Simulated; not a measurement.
# CH7B: molecular dynamics (part 1 of 3)

System: CH7B.
Method: RKS revPBE/def2-TZVP.

It belongs to a series of runs on one base structure; here: dynamics from the highest image of the converged band. Figures and captions count atoms from 1; the log counts them from 0 in places.

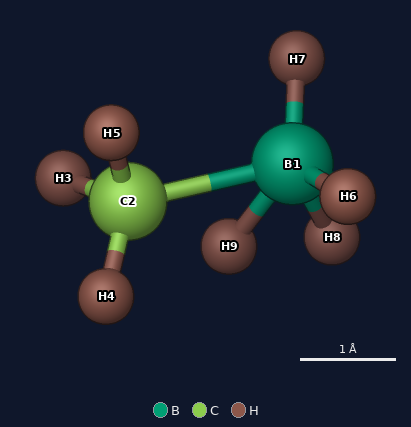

Figure 1. The input geometry (ball-and-stick view, seen at a tilt; atoms are numbered from 1 in the order of the input).

**The input**
```yaml
crystal:
  periodic: [false, false, false]
  atoms:
    - { symbol: B, position_ang: [-0.031164, -0.273494, 0.168434] }
    - { symbol: C, position_ang: [-0.017149, -0.063174, 1.948125] }
    - { symbol: H, position_ang: [-0.959114, -0.269187, 2.475382] }
    - { symbol: H, position_ang: [0.822573, -0.513591, 2.496124] }
    - { symbol: H, position_ang: [0.133289, 1.022124, 1.937553] }
    - { symbol: H, position_ang: [1.073524, -0.019492, -0.226126] }
    - { symbol: H, position_ang: [-1.031179, 0.249743, -0.239656] }
    - { symbol: H, position_ang: [-0.189776, -1.524037, -0.042041] }
    - { symbol: H, position_ang: [-0.151302, -1.180892, 1.035105] }
basis:
  gaussian: { orbitals: def2-TZVP }
hamiltonian:
  xc: revpbe
md:
  timestep: 0.5
  n_steps: 200
  ensemble: nve
  temperature: 300.0
  initial_velocities: maxwell_boltzmann
  seed: 8318
```

Run on 2 threads of Arm Neoverse V2, 24 GiB of memory available, shared host.

Launched with:
```bash
dft run input.yaml --threads 2 --pin off --max-ram 3072MiB --backend cpu --events-out ev --progress --plain --runs-dir out
```

**What the program printed**
```
Engine: dft, aarch64-unknown-linux-gnu
Functional definition: revPBE
  parameter kappa = 1.245
  parameter beta = 0.06672455060314922
  exchange = pbe_x(kappa = kappa, mu = beta*pi^2/3)
  correlation = pbe_c(beta = beta)
657 factors; their error is unknown
mean field evaluation 1: about -1817.8077 eV, gradient 5.5e1 eV
mean field evaluation 2: about -1807.3166 eV, gradient 7.9e1 eV
mean field evaluation 4: about -1825.7504 eV, gradient 4.6e0 eV
mean field evaluation 8: about -1825.8181 eV, gradient 4.7e-2 eV
mean field evaluation 16: about -1825.8003 eV, gradient 1.0e-5 eV
mean field -1825.80025162 eV, -67.0969216751 hartree, gradient 1.0e-5 eV, S^2 0.000000; 0 other end points of the search recorded, 0 dependent functions left out
the calculation of the forces begins
reference -1825.80030090 eV, -67.0969234863 hartree; 9, 9 occupied and 95, 95 virtual orbitals, 657 factors
md step     0: t =     0.00 fs  T =   300.0 K  F+E_penalty+E_count = -1825.80025162 eV  E_kin = 0.271446 eV  conserved = -1825.52880562 eV  (26 SCF iters)
these checks for a lower state are left out or cut short: starts, cluster_reference, orbital_swaps, neighbouring_geometries, increment
657 factors; their error is unknown
mean field -1825.79522968 eV, -67.0967371223 hartree, gradient 2.6e-5 eV, S^2 0.000000; 0 other end points of the search recorded, 0 dependent functions left out
the calculation of the forces begins
reference -1825.79527897 eV, -67.0967389335 hartree; 9, 9 occupied and 95, 95 virtual orbitals, 657 factors
md step     1: t =     0.50 fs  T =   294.5 K  F+E_penalty+E_count = -1825.79522968 eV  E_kin = 0.266479 eV  conserved = -1825.52875050 eV  (29 SCF iters)
[... from here on the SCF iterations and repeated set-up lines of each step are left out, up to the last step ...]
md step     2: t =     1.00 fs  T =   278.9 K  F+E_penalty+E_count = -1825.78099387 eV  E_kin = 0.252390 eV  conserved = -1825.52860372 eV  (29 SCF iters)
md step     3: t =     1.50 fs  T =   255.8 K  F+E_penalty+E_count = -1825.75985442 eV  E_kin = 0.231454 eV  conserved = -1825.52840009 eV  (29 SCF iters)
md step     4: t =     2.00 fs  T =   228.6 K  F+E_penalty+E_count = -1825.73502806 eV  E_kin = 0.206845 eV  conserved = -1825.52818352 eV  (29 SCF iters)
md step     5: t =     2.50 fs  T =   201.1 K  F+E_penalty+E_count = -1825.70994589 eV  E_kin = 0.181950 eV  conserved = -1825.52799631 eV  (29 SCF iters)
md step     6: t =     3.00 fs  T =   176.5 K  F+E_penalty+E_count = -1825.68758214 eV  E_kin = 0.159712 eV  conserved = -1825.52787023 eV  (29 SCF iters)
md step     7: t =     3.50 fs  T =   157.1 K  F+E_penalty+E_count = -1825.66994573 eV  E_kin = 0.142124 eV  conserved = -1825.52782127 eV  (30 SCF iters)
md step     8: t =     4.00 fs  T =   143.6 K  F+E_penalty+E_count = -1825.65782137 eV  E_kin = 0.129973 eV  conserved = -1825.52784863 eV  (30 SCF iters)
md step     9: t =     4.50 fs  T =   135.8 K  F+E_penalty+E_count = -1825.65077857 eV  E_kin = 0.122841 eV  conserved = -1825.52793732 eV  (30 SCF iters)
md step    10: t =     5.00 fs  T =   131.9 K  F+E_penalty+E_count = -1825.64741060 eV  E_kin = 0.119348 eV  conserved = -1825.52806268 eV  (30 SCF iters)
md step    11: t =     5.50 fs  T =   129.9 K  F+E_penalty+E_count = -1825.64573287 eV  E_kin = 0.117538 eV  conserved = -1825.52819507 eV  (31 SCF iters)
md step    12: t =     6.00 fs  T =   127.5 K  F+E_penalty+E_count = -1825.64366242 eV  E_kin = 0.115358 eV  conserved = -1825.52830459 eV  (31 SCF iters)
md step    13: t =     6.50 fs  T =   122.8 K  F+E_penalty+E_count = -1825.63950002 eV  E_kin = 0.111134 eV  conserved = -1825.52836567 eV  (31 SCF iters)
md step    14: t =     7.00 fs  T =   114.9 K  F+E_penalty+E_count = -1825.63233582 eV  E_kin = 0.103974 eV  conserved = -1825.52836230 eV  (31 SCF iters)
md step    15: t =     7.50 fs  T =   103.9 K  F+E_penalty+E_count = -1825.62229539 eV  E_kin = 0.094003 eV  conserved = -1825.52829260 eV  (31 SCF iters)
md step    16: t =     8.00 fs  T =    91.1 K  F+E_penalty+E_count = -1825.61055615 eV  E_kin = 0.082385 eV  conserved = -1825.52817094 eV  (31 SCF iters)
md step    17: t =     8.50 fs  T =    78.6 K  F+E_penalty+E_count = -1825.59910616 eV  E_kin = 0.071080 eV  conserved = -1825.52802571 eV  (46 SCF iters)
md step    18: t =     9.00 fs  T =    69.0 K  F+E_penalty+E_count = -1825.59028621 eV  E_kin = 0.062394 eV  conserved = -1825.52789244 eV  (31 SCF iters)
md step    19: t =     9.50 fs  T =    64.6 K  F+E_penalty+E_count = -1825.58622636 eV  E_kin = 0.058422 eV  conserved = -1825.52780438 eV  (30 SCF iters)
md step    20: t =    10.00 fs  T =    66.9 K  F+E_penalty+E_count = -1825.58832629 eV  E_kin = 0.060543 eV  conserved = -1825.52778325 eV  (31 SCF iters)
md step    21: t =    10.50 fs  T =    76.4 K  F+E_penalty+E_count = -1825.59692099 eV  E_kin = 0.069087 eV  conserved = -1825.52783360 eV  (31 SCF iters)
md step    22: t =    11.00 fs  T =    92.0 K  F+E_penalty+E_count = -1825.61122103 eV  E_kin = 0.083280 eV  conserved = -1825.52794113 eV  (31 SCF iters)
md step    23: t =    11.50 fs  T =   112.1 K  F+E_penalty+E_count = -1825.62954016 eV  E_kin = 0.101462 eV  conserved = -1825.52807789 eV  (31 SCF iters)
md step    24: t =    12.00 fs  T =   134.3 K  F+E_penalty+E_count = -1825.64973120 eV  E_kin = 0.121520 eV  conserved = -1825.52821162 eV  (29 SCF iters)
md step    25: t =    12.50 fs  T =   156.2 K  F+E_penalty+E_count = -1825.66968441 eV  E_kin = 0.141368 eV  conserved = -1825.52831621 eV  (30 SCF iters)
md step    26: t =    13.00 fs  T =   176.1 K  F+E_penalty+E_count = -1825.68773261 eV  E_kin = 0.159355 eV  conserved = -1825.52837809 eV  (30 SCF iters)
md step    27: t =    13.50 fs  T =   192.8 K  F+E_penalty+E_count = -1825.70286663 eV  E_kin = 0.174470 eV  conserved = -1825.52839641 eV  (29 SCF iters)
md step    28: t =    14.00 fs  T =   206.0 K  F+E_penalty+E_count = -1825.71475741 eV  E_kin = 0.186379 eV  conserved = -1825.52837857 eV  (29 SCF iters)
md step    29: t =    14.50 fs  T =   215.9 K  F+E_penalty+E_count = -1825.72364913 eV  E_kin = 0.195314 eV  conserved = -1825.52833517 eV  (29 SCF iters)
md step    30: t =    15.00 fs  T =   223.2 K  F+E_penalty+E_count = -1825.73020118 eV  E_kin = 0.201925 eV  conserved = -1825.52827659 eV  (29 SCF iters)
md step    31: t =    15.50 fs  T =   228.9 K  F+E_penalty+E_count = -1825.73532834 eV  E_kin = 0.207116 eV  conserved = -1825.52821269 eV  (29 SCF iters)
md step    32: t =    16.00 fs  T =   234.2 K  F+E_penalty+E_count = -1825.74004966 eV  E_kin = 0.211896 eV  conserved = -1825.52815318 eV  (29 SCF iters)
md step    33: t =    16.50 fs  T =   240.1 K  F+E_penalty+E_count = -1825.74533825 eV  E_kin = 0.217229 eV  conserved = -1825.52810901 eV  (29 SCF iters)
md step    34: t =    17.00 fs  T =   247.4 K  F+E_penalty+E_count = -1825.75195854 eV  E_kin = 0.223866 eV  conserved = -1825.52809227 eV  (29 SCF iters)
md step    35: t =    17.50 fs  T =   256.6 K  F+E_penalty+E_count = -1825.76028822 eV  E_kin = 0.232172 eV  conserved = -1825.52811619 eV  (29 SCF iters)
md step    36: t =    18.00 fs  T =   267.4 K  F+E_penalty+E_count = -1825.77012972 eV  E_kin = 0.241936 eV  conserved = -1825.52819355 eV  (29 SCF iters)
md step    37: t =    18.50 fs  T =   278.7 K  F+E_penalty+E_count = -1825.78053727 eV  E_kin = 0.252205 eV  conserved = -1825.52833225 eV  (29 SCF iters)
md step    38: t =    19.00 fs  T =   288.7 K  F+E_penalty+E_count = -1825.78972959 eV  E_kin = 0.261203 eV  conserved = -1825.52852647 eV  (29 SCF iters)
md step    39: t =    19.50 fs  T =   294.5 K  F+E_penalty+E_count = -1825.79522294 eV  E_kin = 0.266480 eV  conserved = -1825.52874309 eV  (29 SCF iters)
md step    40: t =    20.00 fs  T =   293.4 K  F+E_penalty+E_count = -1825.79437119 eV  E_kin = 0.265460 eV  conserved = -1825.52891145 eV  (29 SCF iters)
md step    41: t =    20.50 fs  T =   283.5 K  F+E_penalty+E_count = -1825.78544247 eV  E_kin = 0.256513 eV  conserved = -1825.52892963 eV  (29 SCF iters)
md step    42: t =    21.00 fs  T =   265.7 K  F+E_penalty+E_count = -1825.76909233 eV  E_kin = 0.240386 eV  conserved = -1825.52870672 eV  (29 SCF iters)
md step    43: t =    21.50 fs  T =   244.6 K  F+E_penalty+E_count = -1825.74957879 eV  E_kin = 0.221339 eV  conserved = -1825.52823976 eV  (28 SCF iters)
md step    44: t =    22.00 fs  T =   228.7 K  F+E_penalty+E_count = -1825.73461160 eV  E_kin = 0.206933 eV  conserved = -1825.52767855 eV  (28 SCF iters)
md step    45: t =    22.50 fs  T =   227.3 K  F+E_penalty+E_count = -1825.73298892 eV  E_kin = 0.205695 eV  conserved = -1825.52729382 eV  (28 SCF iters)
md step    46: t =    23.00 fs  T =   246.8 K  F+E_penalty+E_count = -1825.75058737 eV  E_kin = 0.223270 eV  conserved = -1825.52731735 eV  (29 SCF iters)
md step    47: t =    23.50 fs  T =   286.5 K  F+E_penalty+E_count = -1825.78701643 eV  E_kin = 0.259249 eV  conserved = -1825.52776735 eV  (28 SCF iters)
md step    48: t =    24.00 fs  T =   339.2 K  F+E_penalty+E_count = -1825.83536926 eV  E_kin = 0.306938 eV  conserved = -1825.52843097 eV  (29 SCF iters)
md step    49: t =    24.50 fs  T =   393.8 K  F+E_penalty+E_count = -1825.88530749 eV  E_kin = 0.356285 eV  conserved = -1825.52902262 eV  (44 SCF iters)
md step    50: t =    25.00 fs  T =   439.8 K  F+E_penalty+E_count = -1825.92728607 eV  E_kin = 0.397930 eV  conserved = -1825.52935638 eV  (28 SCF iters)
md step    51: t =    25.50 fs  T =   470.9 K  F+E_penalty+E_count = -1825.95544334 eV  E_kin = 0.426042 eV  conserved = -1825.52940133 eV  (29 SCF iters)
md step    52: t =    26.00 fs  T =   485.2 K  F+E_penalty+E_count = -1825.96825947 eV  E_kin = 0.439028 eV  conserved = -1825.52923107 eV  (29 SCF iters)
md step    53: t =    26.50 fs  T =   484.8 K  F+E_penalty+E_count = -1825.96761466 eV  E_kin = 0.438667 eV  conserved = -1825.52894803 eV  (29 SCF iters)
md step    54: t =    27.00 fs  T =   473.8 K  F+E_penalty+E_count = -1825.95731559 eV  E_kin = 0.428679 eV  conserved = -1825.52863683 eV  (29 SCF iters)
md step    55: t =    27.50 fs  T =   456.9 K  F+E_penalty+E_count = -1825.94180776 eV  E_kin = 0.413457 eV  conserved = -1825.52835074 eV  (30 SCF iters)
md step    56: t =    28.00 fs  T =   439.0 K  F+E_penalty+E_count = -1825.92531986 eV  E_kin = 0.397205 eV  conserved = -1825.52811523 eV  (29 SCF iters)
md step    57: t =    28.50 fs  T =   423.8 K  F+E_penalty+E_count = -1825.91141381 eV  E_kin = 0.383476 eV  conserved = -1825.52793782 eV  (29 SCF iters)
md step    58: t =    29.00 fs  T =   414.4 K  F+E_penalty+E_count = -1825.90281616 eV  E_kin = 0.375000 eV  conserved = -1825.52781628 eV  (29 SCF iters)
md step    59: t =    29.50 fs  T =   413.0 K  F+E_penalty+E_count = -1825.90141082 eV  E_kin = 0.373666 eV  conserved = -1825.52774477 eV  (29 SCF iters)
md step    60: t =    30.00 fs  T =   420.6 K  F+E_penalty+E_count = -1825.90830309 eV  E_kin = 0.380586 eV  conserved = -1825.52771716 eV  (30 SCF iters)
md step    61: t =    30.50 fs  T =   437.8 K  F+E_penalty+E_count = -1825.92390019 eV  E_kin = 0.396171 eV  conserved = -1825.52772934 eV  (29 SCF iters)
md step    62: t =    31.00 fs  T =   464.4 K  F+E_penalty+E_count = -1825.94797446 eV  E_kin = 0.420194 eV  conserved = -1825.52778017 eV  (30 SCF iters)
md step    63: t =    31.50 fs  T =   499.3 K  F+E_penalty+E_count = -1825.97968815 eV  E_kin = 0.451815 eV  conserved = -1825.52787346 eV  (29 SCF iters)
md step    64: t =    32.00 fs  T =   541.0 K  F+E_penalty+E_count = -1826.01755619 eV  E_kin = 0.489537 eV  conserved = -1825.52801902 eV  (29 SCF iters)
md step    65: t =    32.50 fs  T =   587.0 K  F+E_penalty+E_count = -1826.05932911 eV  E_kin = 0.531096 eV  conserved = -1825.52823285 eV  (29 SCF iters)
md step    66: t =    33.00 fs  T =   633.6 K  F+E_penalty+E_count = -1826.10179877 eV  E_kin = 0.573266 eV  conserved = -1825.52853301 eV  (29 SCF iters)
md step    67: t =    33.50 fs  T =   676.0 K  F+E_penalty+E_count = -1826.14059978 eV  E_kin = 0.611673 eV  conserved = -1825.52892685 eV  (28 SCF iters)
md step    68: t =    34.00 fs  T =   708.2 K  F+E_penalty+E_count = -1826.17021183 eV  E_kin = 0.640827 eV  conserved = -1825.52938442 eV  (27 SCF iters)
md step    69: t =    34.50 fs  T =   723.6 K  F+E_penalty+E_count = -1826.18455019 eV  E_kin = 0.654747 eV  conserved = -1825.52980333 eV  (27 SCF iters)
md step    70: t =    35.00 fs  T =   716.9 K  F+E_penalty+E_count = -1826.17863295 eV  E_kin = 0.648646 eV  conserved = -1825.52998735 eV  (28 SCF iters)
md step    71: t =    35.50 fs  T =   687.2 K  F+E_penalty+E_count = -1826.15153219 eV  E_kin = 0.621836 eV  conserved = -1825.52969583 eV  (28 SCF iters)
md step    72: t =    36.00 fs  T =   642.0 K  F+E_penalty+E_count = -1826.10971450 eV  E_kin = 0.580894 eV  conserved = -1825.52882005 eV  (27 SCF iters)
md step    73: t =    36.50 fs  T =   597.4 K  F+E_penalty+E_count = -1826.06812957 eV  E_kin = 0.540511 eV  conserved = -1825.52761823 eV  (27 SCF iters)
md step    74: t =    37.00 fs  T =   573.7 K  F+E_penalty+E_count = -1826.04585027 eV  E_kin = 0.519112 eV  conserved = -1825.52673828 eV  (28 SCF iters)
md step    75: t =    37.50 fs  T =   585.3 K  F+E_penalty+E_count = -1826.05638244 eV  E_kin = 0.529593 eV  conserved = -1825.52678973 eV  (28 SCF iters)
md step    76: t =    38.00 fs  T =   631.2 K  F+E_penalty+E_count = -1826.09891789 eV  E_kin = 0.571138 eV  conserved = -1825.52778007 eV  (28 SCF iters)
md step    77: t =    38.50 fs  T =   695.4 K  F+E_penalty+E_count = -1826.15828318 eV  E_kin = 0.629191 eV  conserved = -1825.52909187 eV  (28 SCF iters)
md step    78: t =    39.00 fs  T =   755.8 K  F+E_penalty+E_count = -1826.21387265 eV  E_kin = 0.683835 eV  conserved = -1825.53003751 eV  (28 SCF iters)
md step    79: t =    39.50 fs  T =   795.3 K  F+E_penalty+E_count = -1826.24992237 eV  E_kin = 0.719597 eV  conserved = -1825.53032519 eV  (28 SCF iters)
md step    80: t =    40.00 fs  T =   807.1 K  F+E_penalty+E_count = -1826.26034822 eV  E_kin = 0.730284 eV  conserved = -1825.53006386 eV  (44 SCF iters)
md step    81: t =    40.50 fs  T =   793.7 K  F+E_penalty+E_count = -1826.24763445 eV  E_kin = 0.718112 eV  conserved = -1825.52952268 eV  (28 SCF iters)
md step    82: t =    41.00 fs  T =   762.7 K  F+E_penalty+E_count = -1826.21903564 eV  E_kin = 0.690101 eV  conserved = -1825.52893445 eV  (28 SCF iters)
md step    83: t =    41.50 fs  T =   723.5 K  F+E_penalty+E_count = -1826.18303575 eV  E_kin = 0.654607 eV  conserved = -1825.52842919 eV  (28 SCF iters)
md step    84: t =    42.00 fs  T =   684.3 K  F+E_penalty+E_count = -1826.14721836 eV  E_kin = 0.619169 eV  conserved = -1825.52804966 eV  (28 SCF iters)
md step    85: t =    42.50 fs  T =   651.7 K  F+E_penalty+E_count = -1826.11744432 eV  E_kin = 0.589655 eV  conserved = -1825.52778949 eV  (28 SCF iters)
md step    86: t =    43.00 fs  T =   630.2 K  F+E_penalty+E_count = -1826.09781478 eV  E_kin = 0.570188 eV  conserved = -1825.52762666 eV  (28 SCF iters)
md step    87: t =    43.50 fs  T =   622.6 K  F+E_penalty+E_count = -1826.09092092 eV  E_kin = 0.563375 eV  conserved = -1825.52754543 eV  (28 SCF iters)
md step    88: t =    44.00 fs  T =   630.5 K  F+E_penalty+E_count = -1826.09803535 eV  E_kin = 0.570486 eV  conserved = -1825.52754888 eV  (28 SCF iters)
md step    89: t =    44.50 fs  T =   653.6 K  F+E_penalty+E_count = -1826.11905341 eV  E_kin = 0.591391 eV  conserved = -1825.52766249 eV  (28 SCF iters)
md step    90: t =    45.00 fs  T =   689.9 K  F+E_penalty+E_count = -1826.15213109 eV  E_kin = 0.624202 eV  conserved = -1825.52792869 eV  (28 SCF iters)
```

Run time: the revPBE/def2-TZVP dynamics run behind this (9 atoms in its input) took 2.9 min of wall time on 2 threads of Arm Neoverse V2. The machine was shared with other jobs. The program was a development build.
